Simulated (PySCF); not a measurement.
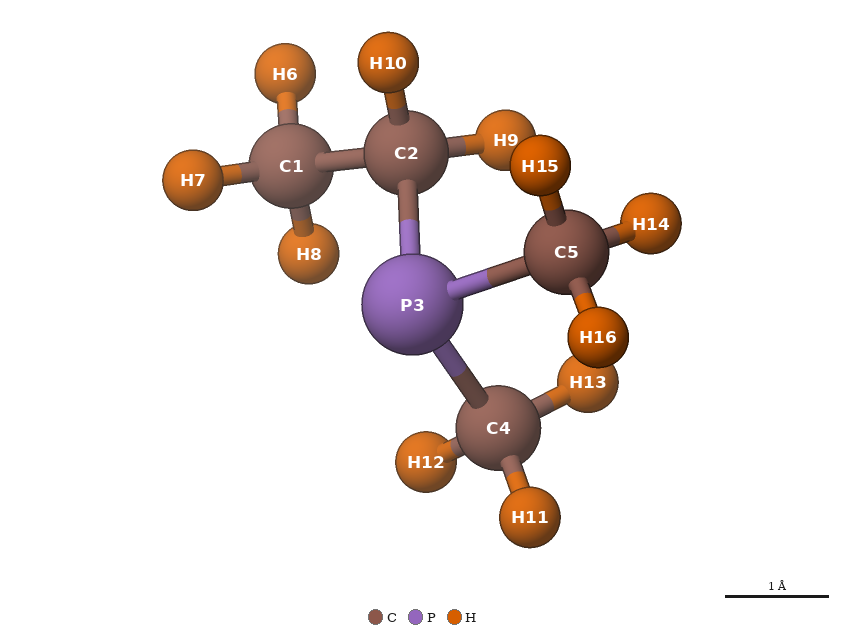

The computed structure is the end point of a GFN2-xTB optimisation. No frequency run is at hand to confirm it as a minimum.

Question: Describe the coordination of atom 2.

Answer: C2 has 4 neighbours (C1 at 1.52, P3 at 1.87, H9 at 1.09, H10 at 1.09 Å); the arrangement is tetrahedral.

Question: What is the geometry at C4?

Answer: C4 has 4 neighbours (P3 at 1.85, H11 at 1.09, H12 at 1.09, H13 at 1.09 Å); the arrangement is tetrahedral.

Question: What is the geometry at C1?

Answer: C1 has 4 neighbours (C2 at 1.52, H6 at 1.09, H7 at 1.09, H8 at 1.09 Å); the arrangement is tetrahedral.

Question: How are the neighbours of atom 5 arranged?

Answer: C5 has 4 neighbours (P3 at 1.85, H14 at 1.09, H15 at 1.09, H16 at 1.09 Å); the arrangement is tetrahedral.

Question: What is the dihedral angle C1–C2–P3–C5?

Answer: 177° in size, that is anti.

The B3LYP/pcJ-1 indirect spin-spin coupling run behind this (16 atoms in its input) needed 2.2 min of wall time on one thread (processor not recorded).
